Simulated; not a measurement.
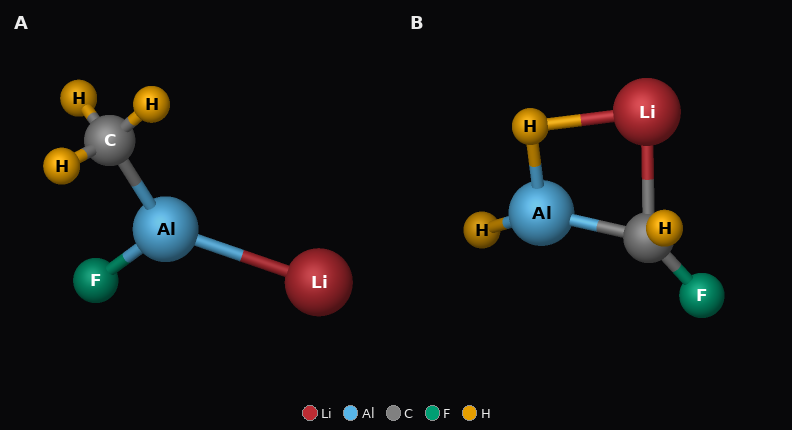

2 stationary structures of one formula. Geometries: PBE0-D4/def2-TZVP. Electronic energies: RHF-CCSD(T) (frozen core)/def2-TZVPP, without zero-point energy. No frequency run is at hand to confirm each as a minimum. Each is one conformer, not always the lowest.

Question: Rank them by energy, lowest first.

Answer: A is lowest (Cs); B lies 80.0 kcal/mol above it (C1).

Give E(B) − E(A) in kcal/mol at these levels too: PBE-D4/def2-TZVPP; B3LYP-D4/def2-TZVPP; RHF-CCSD(T) (frozen core)/def2-TZVPP; r2SCAN-D4/def2-TZVPP; PBE0-D4/def2-TZVP; ωB97M-V/def2-TZVPP; PBE0-D4/def2-TZVPP.

```tsv
level	E(B) − E(A) (kcal/mol)
PBE-D4/def2-TZVPP	+73.7
B3LYP-D4/def2-TZVPP	+76.6
RHF-CCSD(T) (frozen core)/def2-TZVPP	+80.0
r2SCAN-D4/def2-TZVPP	+75.9
PBE0-D4/def2-TZVP	+78.1
ωB97M-V/def2-TZVPP	+77.6
PBE0-D4/def2-TZVPP	+77.8
```

Time and hardware: 14 timed runs behind this (inputs of 7 atoms) took 1.4 to 23 s of wall time each (median 3.2 s), on 2 threads of Arm Neoverse V2. The hosts were shared, and the program was a development build.
